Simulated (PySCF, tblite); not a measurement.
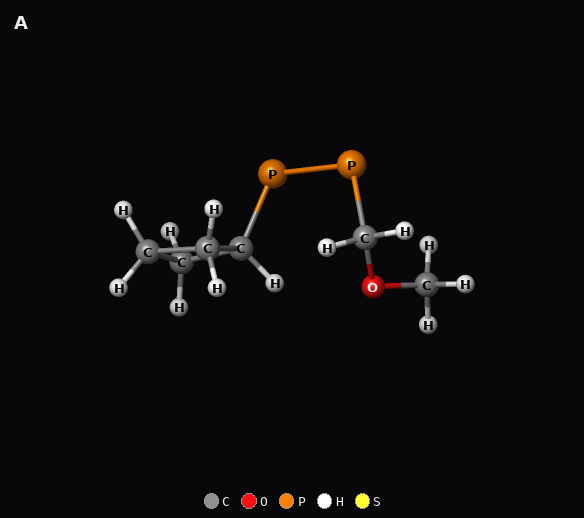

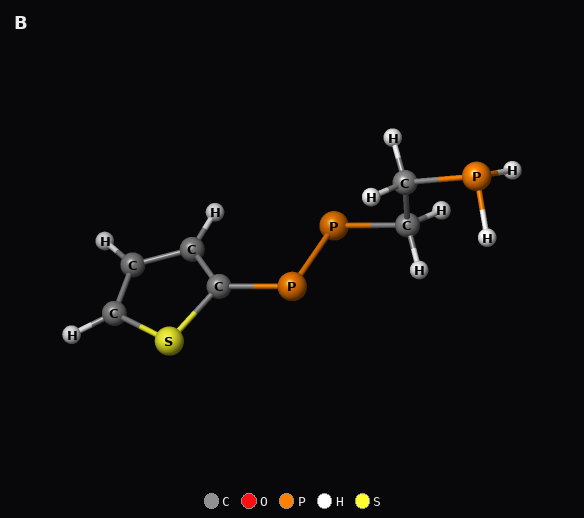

Two related species, optimised with GFN2-xTB; properties computed with PySCF 2.14.0. Both: charge 0, singlet.

Identify both.

Answer. A is C6H12OP2 (COC/P=P\C1CCC1), B is C6H9P3S (PCC/P=P/c1cccs1).

Compare them. With PBE0/pcSseg-1: dipole moment (D), HOMO–LUMO gap (eV), HOMO energy (Kohn–Sham orbital) (eV).

| quantity | A | B |
| --- | --- | --- |
| dipole moment (D) | 2.28 | 1.79 |
| HOMO–LUMO gap (eV) | 4.20 | 3.61 |
| HOMO energy (Kohn–Sham orbital) (eV) | −6.79 | −6.45 |

Each is one conformer, and GFN2-xTB frequency runs at these geometries show minima.

The geometry is semi-empirical. Around P such bond lengths and angles can be off by a tenth of an ångström or more and by several degrees, and values that hang on the shape move with them.

Time and hardware: 4 timed runs behind this (inputs of 19 to 21 atoms) took 1.1 to 70 s of wall time each, on one thread of Arm Neoverse V1 or Arm Neoverse V2. The hosts were shared, so the times are rough.
